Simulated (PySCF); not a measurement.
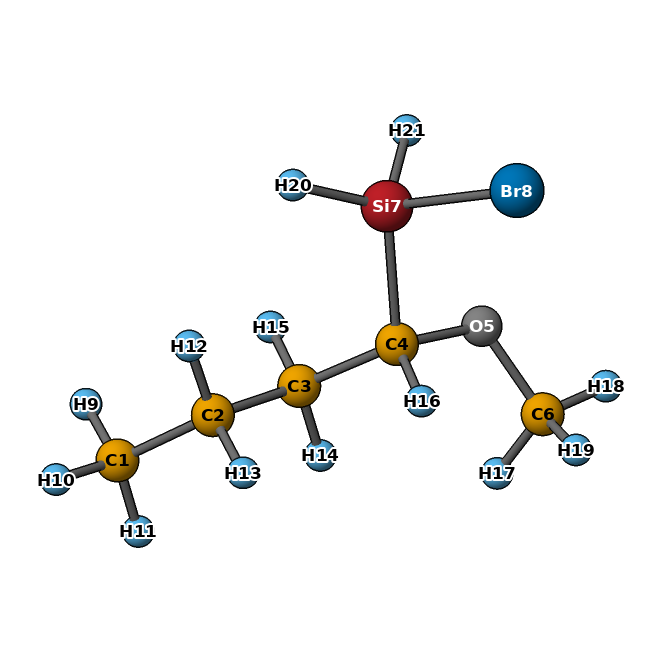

The questions are on Hirshfeld charges. Computed geometry: GFN2-xTB optimisation. No frequency run is at hand to confirm it as a minimum. Properties computed with PBE0/pcSseg-1, gas phase (PySCF 2.14.0).

Which atom carries the highest charge (most positive or least negative)?

Si7 (0.32 e).

And the lowest?

O5, Br8 (−0.13 e).

Give the Hirshfeld charges atom by atom.

```csv
atom,value (e)
C1,−0.12
C2,−0.06
C3,−0.08
C4,−0.04
O5,−0.13
C6,−0.04
Si7,0.32
Br8,−0.13
H9,0.04
H10,0.04
H11,0.04
H12,0.03
H13,0.04
H14,0.04
H15,0.04
H16,0.03
H17,0.04
H18,0.05
H19,0.04
H20,−0.08
H21,−0.07
```

The geometry is semi-empirical. Around Br, Si such bond lengths and angles can be off by a tenth of an ångström or more and by several degrees, and values that hang on the shape move with them.

The PBE0/pcSseg-1 NMR shielding run behind this (21 atoms in its input) needed 2.3 min of wall time on one thread of Intel Xeon at 2.5 GHz, with a peak memory of 1 GiB. The host was shared with other jobs, which can slow a run.
